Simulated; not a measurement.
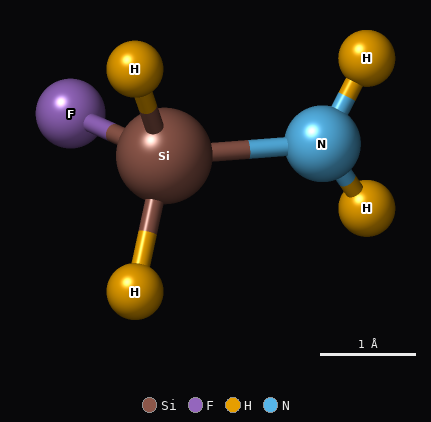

Fig. 1: The structure as given in the input (ball-and-stick view, seen at an oblique angle). Bond lengths as drawn: F–Si 1.63 Å, H–N 1.01 Å, H–Si 1.49 Å and N–Si 1.71 Å.

Molecular dynamics, with input and output: SiNH$_{4}$F (part 1 of 4)

SiNH$_{4}$F, computed with RKS PBE0-D4/def2-SVP.

It belongs to a series of runs on one base structure; here: dynamics from the start.

### Input file
```yaml
crystal:
  periodic: [false, false, false]
  atoms:
    - { symbol: Si, position_ang: [-0.021885, 0.041676, -0.044372] }
    - { symbol: F, position_ang: [-0.032223, -0.008131, 1.5867] }
    - { symbol: H, position_ang: [1.40918, 0.08125, -0.44387] }
    - { symbol: "N", position_ang: [-0.805684, 1.404042, -0.712034] }
    - { symbol: H, position_ang: [-1.816533, 1.467361, -0.744253] }
    - { symbol: H, position_ang: [-0.374696, 2.321075, -0.6978] }
    - { symbol: H, position_ang: [-0.740259, -1.177772, -0.49827] }
basis:
  gaussian: { orbitals: def2-SVP }
hamiltonian:
  xc: pbe0
  dispersion: d4
md:
  timestep: 0.5
  n_steps: 250
  ensemble: nvt_langevin
  temperature: 400.0
  initial_velocities: maxwell_boltzmann
  seed: 625417
  friction: 0.005
```

Launched with:
```bash
dft run input.yaml --threads 1 --pin off --max-ram 2048MiB --backend cpu --events-out ev --progress --plain --runs-dir out
```

### Log
```
Engine: dft, aarch64-unknown-linux-gnu
Functional definition: PBE0
  parameter a = 0.25
  parameter kappa = 0.804
  parameter beta = 0.06672455060314922
  exchange = (1 - a)*pbe_x(kappa = kappa, mu = beta*pi^2/3) + a*exact_x
  correlation = pbe_c(beta = beta)
685 factors; integrals over basis functions are off by at most 5.3e-4 eV
mean field evaluation 1: about -12133.1731 eV, gradient 5.3e1 eV
mean field evaluation 2: about -12128.0010 eV, gradient 7.1e1 eV
mean field evaluation 4: about -12138.3596 eV, gradient 1.8e0 eV
mean field evaluation 8: about -12138.3727 eV, gradient 7.8e-2 eV
mean field -12138.37269240 eV, -446.0769687610 hartree, gradient 4.7e-6 eV, S^2 0.000000; 0 other end points of the search recorded, 0 dependent functions left out
the calculation of the forces begins
reference -12138.37271396 eV, -446.0769695534 hartree; 17, 17 occupied and 49, 49 virtual orbitals, 685 factors
md step     0: t =     0.00 fs  T =   342.9 K  F+E_penalty+E_count = -12138.45002726 eV  E_kin = 0.310224 eV  (24 SCF iters)
these checks for a lower state are left out or cut short: starts, cluster_reference, orbital_swaps, neighbouring_geometries, increment
685 factors; integrals over basis functions are off by at most 5.9e-4 eV
mean field evaluation 16: about -12138.3545 eV, gradient 1.1e0 eV
mean field -12138.36490143 eV, -446.0766824483 hartree, gradient 8.3e-5 eV, S^2 0.000000; 0 other end points of the search recorded, 0 dependent functions left out
the calculation of the forces begins
reference -12138.36492310 eV, -446.0766832448 hartree; 17, 17 occupied and 49, 49 virtual orbitals, 685 factors
md step     1: t =     0.50 fs  T =   343.9 K  F+E_penalty+E_count = -12138.44219374 eV  E_kin = 0.311198 eV  (24 SCF iters)
[... from here on the SCF iterations and repeated set-up lines of each step are left out, up to the last step ...]
md step     2: t =     1.00 fs  T =   325.6 K  F+E_penalty+E_count = -12138.42220737 eV  E_kin = 0.294580 eV  (25 SCF iters)
md step     3: t =     1.50 fs  T =   309.9 K  F+E_penalty+E_count = -12138.39707706 eV  E_kin = 0.280385 eV  (25 SCF iters)
md step     4: t =     2.00 fs  T =   287.0 K  F+E_penalty+E_count = -12138.37260780 eV  E_kin = 0.259720 eV  (25 SCF iters)
md step     5: t =     2.50 fs  T =   279.9 K  F+E_penalty+E_count = -12138.35501611 eV  E_kin = 0.253225 eV  (24 SCF iters)
md step     6: t =     3.00 fs  T =   273.3 K  F+E_penalty+E_count = -12138.34670540 eV  E_kin = 0.247301 eV  (25 SCF iters)
md step     7: t =     3.50 fs  T =   268.4 K  F+E_penalty+E_count = -12138.34731619 eV  E_kin = 0.242857 eV  (24 SCF iters)
md step     8: t =     4.00 fs  T =   302.0 K  F+E_penalty+E_count = -12138.35548874 eV  E_kin = 0.273250 eV  (28 SCF iters)
md step     9: t =     4.50 fs  T =   307.3 K  F+E_penalty+E_count = -12138.36551718 eV  E_kin = 0.278077 eV  (28 SCF iters)
md step    10: t =     5.00 fs  T =   318.6 K  F+E_penalty+E_count = -12138.36915083 eV  E_kin = 0.288275 eV  (28 SCF iters)
md step    11: t =     5.50 fs  T =   309.1 K  F+E_penalty+E_count = -12138.35925278 eV  E_kin = 0.279690 eV  (28 SCF iters)
md step    12: t =     6.00 fs  T =   281.9 K  F+E_penalty+E_count = -12138.33610625 eV  E_kin = 0.255091 eV  (28 SCF iters)
md step    13: t =     6.50 fs  T =   248.0 K  F+E_penalty+E_count = -12138.30723343 eV  E_kin = 0.224404 eV  (28 SCF iters)
md step    14: t =     7.00 fs  T =   223.7 K  F+E_penalty+E_count = -12138.28487518 eV  E_kin = 0.202440 eV  (28 SCF iters)
md step    15: t =     7.50 fs  T =   212.3 K  F+E_penalty+E_count = -12138.27832413 eV  E_kin = 0.192071 eV  (28 SCF iters)
md step    16: t =     8.00 fs  T =   207.0 K  F+E_penalty+E_count = -12138.28523586 eV  E_kin = 0.187261 eV  (28 SCF iters)
md step    17: t =     8.50 fs  T =   225.7 K  F+E_penalty+E_count = -12138.29803232 eV  E_kin = 0.204262 eV  (28 SCF iters)
md step    18: t =     9.00 fs  T =   224.5 K  F+E_penalty+E_count = -12138.30707089 eV  E_kin = 0.203117 eV  (24 SCF iters)
md step    19: t =     9.50 fs  T =   227.4 K  F+E_penalty+E_count = -12138.30536501 eV  E_kin = 0.205726 eV  (28 SCF iters)
md step    20: t =    10.00 fs  T =   206.7 K  F+E_penalty+E_count = -12138.29168860 eV  E_kin = 0.187006 eV  (28 SCF iters)
md step    21: t =    10.50 fs  T =   175.7 K  F+E_penalty+E_count = -12138.27022829 eV  E_kin = 0.158950 eV  (28 SCF iters)
md step    22: t =    11.00 fs  T =   157.8 K  F+E_penalty+E_count = -12138.24865486 eV  E_kin = 0.142798 eV  (28 SCF iters)
md step    23: t =    11.50 fs  T =   151.3 K  F+E_penalty+E_count = -12138.23340010 eV  E_kin = 0.136915 eV  (22 SCF iters)
md step    24: t =    12.00 fs  T =   146.3 K  F+E_penalty+E_count = -12138.22983920 eV  E_kin = 0.132370 eV  (22 SCF iters)
md step    25: t =    12.50 fs  T =   158.1 K  F+E_penalty+E_count = -12138.23922797 eV  E_kin = 0.143082 eV  (22 SCF iters)
md step    26: t =    13.00 fs  T =   177.6 K  F+E_penalty+E_count = -12138.25669097 eV  E_kin = 0.160695 eV  (23 SCF iters)
md step    27: t =    13.50 fs  T =   197.4 K  F+E_penalty+E_count = -12138.27612439 eV  E_kin = 0.178587 eV  (28 SCF iters)
md step    28: t =    14.00 fs  T =   227.1 K  F+E_penalty+E_count = -12138.29129405 eV  E_kin = 0.205509 eV  (28 SCF iters)
md step    29: t =    14.50 fs  T =   226.7 K  F+E_penalty+E_count = -12138.29607890 eV  E_kin = 0.205110 eV  (28 SCF iters)
md step    30: t =    15.00 fs  T =   210.2 K  F+E_penalty+E_count = -12138.29040350 eV  E_kin = 0.190228 eV  (28 SCF iters)
md step    31: t =    15.50 fs  T =   196.1 K  F+E_penalty+E_count = -12138.27898545 eV  E_kin = 0.177397 eV  (28 SCF iters)
md step    32: t =    16.00 fs  T =   191.9 K  F+E_penalty+E_count = -12138.26943383 eV  E_kin = 0.173614 eV  (28 SCF iters)
md step    33: t =    16.50 fs  T =   182.9 K  F+E_penalty+E_count = -12138.26982500 eV  E_kin = 0.165461 eV  (22 SCF iters, 3 dispersion substeps)
md step    34: t =    17.00 fs  T =   197.5 K  F+E_penalty+E_count = -12138.28309908 eV  E_kin = 0.178718 eV  (21 SCF iters, 3 dispersion substeps)
md step    35: t =    17.50 fs  T =   216.0 K  F+E_penalty+E_count = -12138.30362879 eV  E_kin = 0.195481 eV  (28 SCF iters, 3 dispersion substeps)
md step    36: t =    18.00 fs  T =   212.3 K  F+E_penalty+E_count = -12138.32218542 eV  E_kin = 0.192064 eV  (28 SCF iters, 3 dispersion substeps)
md step    37: t =    18.50 fs  T =   219.0 K  F+E_penalty+E_count = -12138.33369579 eV  E_kin = 0.198111 eV  (24 SCF iters, 3 dispersion substeps)
md step    38: t =    19.00 fs  T =   222.5 K  F+E_penalty+E_count = -12138.33616527 eV  E_kin = 0.201337 eV  (28 SCF iters, 3 dispersion substeps)
md step    39: t =    19.50 fs  T =   208.9 K  F+E_penalty+E_count = -12138.33001983 eV  E_kin = 0.188989 eV  (28 SCF iters, 3 dispersion substeps)
md step    40: t =    20.00 fs  T =   191.7 K  F+E_penalty+E_count = -12138.31876786 eV  E_kin = 0.173463 eV  (28 SCF iters, 3 dispersion substeps)
md step    41: t =    20.50 fs  T =   186.0 K  F+E_penalty+E_count = -12138.30948374 eV  E_kin = 0.168286 eV  (22 SCF iters, 3 dispersion substeps)
md step    42: t =    21.00 fs  T =   188.1 K  F+E_penalty+E_count = -12138.30765820 eV  E_kin = 0.170216 eV  (22 SCF iters, 3 dispersion substeps)
md step    43: t =    21.50 fs  T =   199.3 K  F+E_penalty+E_count = -12138.31257008 eV  E_kin = 0.180336 eV  (22 SCF iters, 3 dispersion substeps)
md step    44: t =    22.00 fs  T =   211.0 K  F+E_penalty+E_count = -12138.32251051 eV  E_kin = 0.190914 eV  (22 SCF iters, 3 dispersion substeps)
md step    45: t =    22.50 fs  T =   215.6 K  F+E_penalty+E_count = -12138.33410124 eV  E_kin = 0.195081 eV  (25 SCF iters, 3 dispersion substeps)
md step    46: t =    23.00 fs  T =   214.7 K  F+E_penalty+E_count = -12138.34274383 eV  E_kin = 0.194303 eV  (25 SCF iters, 3 dispersion substeps)
md step    47: t =    23.50 fs  T =   226.8 K  F+E_penalty+E_count = -12138.34495865 eV  E_kin = 0.205177 eV  (25 SCF iters, 3 dispersion substeps)
md step    48: t =    24.00 fs  T =   215.2 K  F+E_penalty+E_count = -12138.33784953 eV  E_kin = 0.194762 eV  (25 SCF iters, 3 dispersion substeps)
md step    49: t =    24.50 fs  T =   194.7 K  F+E_penalty+E_count = -12138.32349415 eV  E_kin = 0.176192 eV  (25 SCF iters, 3 dispersion substeps)
md step    50: t =    25.00 fs  T =   173.8 K  F+E_penalty+E_count = -12138.30702911 eV  E_kin = 0.157267 eV  (22 SCF iters, 3 dispersion substeps)
md step    51: t =    25.50 fs  T =   165.2 K  F+E_penalty+E_count = -12138.29393916 eV  E_kin = 0.149447 eV  (22 SCF iters, 3 dispersion substeps)
md step    52: t =    26.00 fs  T =   147.9 K  F+E_penalty+E_count = -12138.28991116 eV  E_kin = 0.133800 eV  (22 SCF iters, 3 dispersion substeps)
md step    53: t =    26.50 fs  T =   155.4 K  F+E_penalty+E_count = -12138.29410499 eV  E_kin = 0.140617 eV  (22 SCF iters, 3 dispersion substeps)
md step    54: t =    27.00 fs  T =   169.1 K  F+E_penalty+E_count = -12138.30208198 eV  E_kin = 0.152986 eV  (21 SCF iters, 3 dispersion substeps)
md step    55: t =    27.50 fs  T =   166.8 K  F+E_penalty+E_count = -12138.30933615 eV  E_kin = 0.150891 eV  (25 SCF iters, 3 dispersion substeps)
md step    56: t =    28.00 fs  T =   164.8 K  F+E_penalty+E_count = -12138.31185506 eV  E_kin = 0.149097 eV  (25 SCF iters, 3 dispersion substeps)
md step    57: t =    28.50 fs  T =   159.5 K  F+E_penalty+E_count = -12138.30762820 eV  E_kin = 0.144312 eV  (25 SCF iters, 3 dispersion substeps)
md step    58: t =    29.00 fs  T =   149.1 K  F+E_penalty+E_count = -12138.29780132 eV  E_kin = 0.134864 eV  (25 SCF iters, 3 dispersion substeps)
md step    59: t =    29.50 fs  T =   142.9 K  F+E_penalty+E_count = -12138.28775919 eV  E_kin = 0.129310 eV  (22 SCF iters, 3 dispersion substeps)
md step    60: t =    30.00 fs  T =   137.9 K  F+E_penalty+E_count = -12138.28208391 eV  E_kin = 0.124733 eV  (22 SCF iters, 3 dispersion substeps)
md step    61: t =    30.50 fs  T =   137.7 K  F+E_penalty+E_count = -12138.28266376 eV  E_kin = 0.124589 eV  (22 SCF iters, 3 dispersion substeps)
md step    62: t =    31.00 fs  T =   139.8 K  F+E_penalty+E_count = -12138.29031406 eV  E_kin = 0.126455 eV  (22 SCF iters, 3 dispersion substeps)
md step    63: t =    31.50 fs  T =   165.7 K  F+E_penalty+E_count = -12138.30286504 eV  E_kin = 0.149904 eV  (21 SCF iters, 3 dispersion substeps)
md step    64: t =    32.00 fs  T =   192.2 K  F+E_penalty+E_count = -12138.31642829 eV  E_kin = 0.173886 eV  (25 SCF iters, 3 dispersion substeps)
md step    65: t =    32.50 fs  T =   198.1 K  F+E_penalty+E_count = -12138.32700826 eV  E_kin = 0.179285 eV  (25 SCF iters, 3 dispersion substeps)
md step    66: t =    33.00 fs  T =   189.5 K  F+E_penalty+E_count = -12138.33100528 eV  E_kin = 0.171438 eV  (25 SCF iters, 3 dispersion substeps)
md step    67: t =    33.50 fs  T =   203.0 K  F+E_penalty+E_count = -12138.32771365 eV  E_kin = 0.183634 eV  (25 SCF iters, 3 dispersion substeps)
md step    68: t =    34.00 fs  T =   200.0 K  F+E_penalty+E_count = -12138.31932105 eV  E_kin = 0.180937 eV  (25 SCF iters, 3 dispersion substeps)
md step    69: t =    34.50 fs  T =   183.5 K  F+E_penalty+E_count = -12138.30983661 eV  E_kin = 0.166040 eV  (25 SCF iters, 3 dispersion substeps)
md step    70: t =    35.00 fs  T =   181.9 K  F+E_penalty+E_count = -12138.30385309 eV  E_kin = 0.164570 eV  (21 SCF iters, 3 dispersion substeps)
md step    71: t =    35.50 fs  T =   185.1 K  F+E_penalty+E_count = -12138.30535860 eV  E_kin = 0.167483 eV  (22 SCF iters, 3 dispersion substeps)
md step    72: t =    36.00 fs  T =   195.5 K  F+E_penalty+E_count = -12138.31485370 eV  E_kin = 0.176892 eV  (21 SCF iters, 3 dispersion substeps)
md step    73: t =    36.50 fs  T =   195.3 K  F+E_penalty+E_count = -12138.32704421 eV  E_kin = 0.176683 eV  (25 SCF iters, 3 dispersion substeps)
md step    74: t =    37.00 fs  T =   201.1 K  F+E_penalty+E_count = -12138.33554230 eV  E_kin = 0.182003 eV  (25 SCF iters, 3 dispersion substeps)
md step    75: t =    37.50 fs  T =   205.4 K  F+E_penalty+E_count = -12138.33686392 eV  E_kin = 0.185848 eV  (25 SCF iters, 3 dispersion substeps)
md step    76: t =    38.00 fs  T =   200.9 K  F+E_penalty+E_count = -12138.33123888 eV  E_kin = 0.181735 eV  (25 SCF iters, 3 dispersion substeps)
md step    77: t =    38.50 fs  T =   189.5 K  F+E_penalty+E_count = -12138.32182553 eV  E_kin = 0.171489 eV  (24 SCF iters, 3 dispersion substeps)
md step    78: t =    39.00 fs  T =   186.0 K  F+E_penalty+E_count = -12138.31195439 eV  E_kin = 0.168307 eV  (22 SCF iters, 3 dispersion substeps)
md step    79: t =    39.50 fs  T =   185.4 K  F+E_penalty+E_count = -12138.30333477 eV  E_kin = 0.167794 eV  (24 SCF iters, 3 dispersion substeps)
md step    80: t =    40.00 fs  T =   188.6 K  F+E_penalty+E_count = -12138.29878479 eV  E_kin = 0.170632 eV  (22 SCF iters, 3 dispersion substeps)
md step    81: t =    40.50 fs  T =   183.9 K  F+E_penalty+E_count = -12138.30030318 eV  E_kin = 0.166422 eV  (21 SCF iters, 3 dispersion substeps)
md step    82: t =    41.00 fs  T =   198.0 K  F+E_penalty+E_count = -12138.30621214 eV  E_kin = 0.179148 eV  (23 SCF iters, 3 dispersion substeps)
md step    83: t =    41.50 fs  T =   201.7 K  F+E_penalty+E_count = -12138.31288333 eV  E_kin = 0.182510 eV  (25 SCF iters, 3 dispersion substeps)
md step    84: t =    42.00 fs  T =   202.8 K  F+E_penalty+E_count = -12138.31430100 eV  E_kin = 0.183469 eV  (28 SCF iters, 3 dispersion substeps)
md step    85: t =    42.50 fs  T =   185.3 K  F+E_penalty+E_count = -12138.30660447 eV  E_kin = 0.167623 eV  (28 SCF iters, 3 dispersion substeps)
md step    86: t =    43.00 fs  T =   174.7 K  F+E_penalty+E_count = -12138.29061558 eV  E_kin = 0.158045 eV  (29 SCF iters, 3 dispersion substeps)
md step    87: t =    43.50 fs  T =   155.5 K  F+E_penalty+E_count = -12138.27213957 eV  E_kin = 0.140693 eV  (28 SCF iters, 3 dispersion substeps)
md step    88: t =    44.00 fs  T =   147.6 K  F+E_penalty+E_count = -12138.26122781 eV  E_kin = 0.133566 eV  (21 SCF iters, 3 dispersion substeps)
md step    89: t =    44.50 fs  T =   144.3 K  F+E_penalty+E_count = -12138.26325154 eV  E_kin = 0.130533 eV  (22 SCF iters, 3 dispersion substeps)
md step    90: t =    45.00 fs  T =   155.6 K  F+E_penalty+E_count = -12138.27526066 eV  E_kin = 0.140774 eV  (22 SCF iters, 3 dispersion substeps)
md step    91: t =    45.50 fs  T =   164.1 K  F+E_penalty+E_count = -12138.29006623 eV  E_kin = 0.148502 eV  (28 SCF iters, 3 dispersion substeps)
md step    92: t =    46.00 fs  T =   177.9 K  F+E_penalty+E_count = -12138.29998561 eV  E_kin = 0.160935 eV  (28 SCF iters, 3 dispersion substeps)
md step    93: t =    46.50 fs  T =   191.5 K  F+E_penalty+E_count = -12138.30080811 eV  E_kin = 0.173273 eV  (28 SCF iters, 3 dispersion substeps)
md step    94: t =    47.00 fs  T =   180.3 K  F+E_penalty+E_count = -12138.29198335 eV  E_kin = 0.163144 eV  (28 SCF iters, 3 dispersion substeps)
md step    95: t =    47.50 fs  T =   167.7 K  F+E_penalty+E_count = -12138.27612511 eV  E_kin = 0.151725 eV  (28 SCF iters, 3 dispersion substeps)
md step    96: t =    48.00 fs  T =   141.9 K  F+E_penalty+E_count = -12138.26029838 eV  E_kin = 0.128361 eV  (22 SCF iters, 3 dispersion substeps)
md step    97: t =    48.50 fs  T =   136.1 K  F+E_penalty+E_count = -12138.25124485 eV  E_kin = 0.123133 eV  (22 SCF iters)
md step    98: t =    49.00 fs  T =   137.0 K  F+E_penalty+E_count = -12138.24997252 eV  E_kin = 0.123938 eV  (22 SCF iters)
md step    99: t =    49.50 fs  T =   141.5 K  F+E_penalty+E_count = -12138.25811970 eV  E_kin = 0.128041 eV  (23 SCF iters)
md step   100: t =    50.00 fs  T =   153.3 K  F+E_penalty+E_count = -12138.27365093 eV  E_kin = 0.138749 eV  (22 SCF iters)
md step   101: t =    50.50 fs  T =   176.8 K  F+E_penalty+E_count = -12138.29208683 eV  E_kin = 0.160000 eV  (23 SCF iters)
md step   102: t =    51.00 fs  T =   194.2 K  F+E_penalty+E_count = -12138.30962827 eV  E_kin = 0.175741 eV  (28 SCF iters)
md step   103: t =    51.50 fs  T =   220.4 K  F+E_penalty+E_count = -12138.32107892 eV  E_kin = 0.199393 eV  (28 SCF iters)
md step   104: t =    52.00 fs  T =   213.3 K  F+E_penalty+E_count = -12138.32314745 eV  E_kin = 0.193038 eV  (28 SCF iters)
md step   105: t =    52.50 fs  T =   196.0 K  F+E_penalty+E_count = -12138.31748114 eV  E_kin = 0.177336 eV  (28 SCF iters)
md step   106: t =    53.00 fs  T =   192.2 K  F+E_penalty+E_count = -12138.30958002 eV  E_kin = 0.173946 eV  (27 SCF iters)
md step   107: t =    53.50 fs  T =   190.8 K  F+E_penalty+E_count = -12138.30595036 eV  E_kin = 0.172614 eV  (22 SCF iters)
md step   108: t =    54.00 fs  T =   194.5 K  F+E_penalty+E_count = -12138.30984159 eV  E_kin = 0.176003 eV  (22 SCF iters)
md step   109: t =    54.50 fs  T =   198.2 K  F+E_penalty+E_count = -12138.32071798 eV  E_kin = 0.179371 eV  (28 SCF iters)
md step   110: t =    55.00 fs  T =   229.2 K  F+E_penalty+E_count = -12138.33317660 eV  E_kin = 0.207352 eV  (28 SCF iters)
md step   111: t =    55.50 fs  T =   233.2 K  F+E_penalty+E_count = -12138.34001549 eV  E_kin = 0.210994 eV  (28 SCF iters)
md step   112: t =    56.00 fs  T =   229.7 K  F+E_penalty+E_count = -12138.33657954 eV  E_kin = 0.207810 eV  (28 SCF iters)
md step   113: t =    56.50 fs  T =   210.6 K  F+E_penalty+E_count = -12138.32478924 eV  E_kin = 0.190551 eV  (28 SCF iters)
md step   114: t =    57.00 fs  T =   184.0 K  F+E_penalty+E_count = -12138.31143848 eV  E_kin = 0.166447 eV  (28 SCF iters)
md step   115: t =    57.50 fs  T =   174.5 K  F+E_penalty+E_count = -12138.30175707 eV  E_kin = 0.157870 eV  (21 SCF iters)
md step   116: t =    58.00 fs  T =   175.4 K  F+E_penalty+E_count = -12138.30032818 eV  E_kin = 0.158701 eV  (22 SCF iters)
md step   117: t =    58.50 fs  T =   170.9 K  F+E_penalty+E_count = -12138.30926817 eV  E_kin = 0.154613 eV  (23 SCF iters)
md step   118: t =    59.00 fs  T =   193.1 K  F+E_penalty+E_count = -12138.32450453 eV  E_kin = 0.174754 eV  (22 SCF iters)
md step   119: t =    59.50 fs  T =   203.3 K  F+E_penalty+E_count = -12138.34119315 eV  E_kin = 0.183917 eV  (25 SCF iters)
md step   120: t =    60.00 fs  T =   219.0 K  F+E_penalty+E_count = -12138.35473071 eV  E_kin = 0.198117 eV  (25 SCF iters)
md step   121: t =    60.50 fs  T =   232.0 K  F+E_penalty+E_count = -12138.36025440 eV  E_kin = 0.209953 eV  (25 SCF iters)
md step   122: t =    61.00 fs  T =   243.7 K  F+E_penalty+E_count = -12138.35531920 eV  E_kin = 0.220471 eV  (25 SCF iters)
md step   123: t =    61.50 fs  T =   219.6 K  F+E_penalty+E_count = -12138.34233243 eV  E_kin = 0.198720 eV  (25 SCF iters)
md step   124: t =    62.00 fs  T =   225.0 K  F+E_penalty+E_count = -12138.33063813 eV  E_kin = 0.203594 eV  (25 SCF iters)
md step   125: t =    62.50 fs  T =   227.4 K  F+E_penalty+E_count = -12138.32893223 eV  E_kin = 0.205717 eV  (21 SCF iters)
md step   126: t =    63.00 fs  T =   253.2 K  F+E_penalty+E_count = -12138.33929700 eV  E_kin = 0.229112 eV  (25 SCF iters)
md step   127: t =    63.50 fs  T =   273.3 K  F+E_penalty+E_count = -12138.35765969 eV  E_kin = 0.247257 eV  (24 SCF iters)
```

Cost: the PBE0-D4/def2-SVP dynamics run behind this (7 atoms in its input) took 6.3 min on one thread of Arm Neoverse V2, with a peak memory of 0.11 GiB. The host was shared with other jobs. The program was a development build.
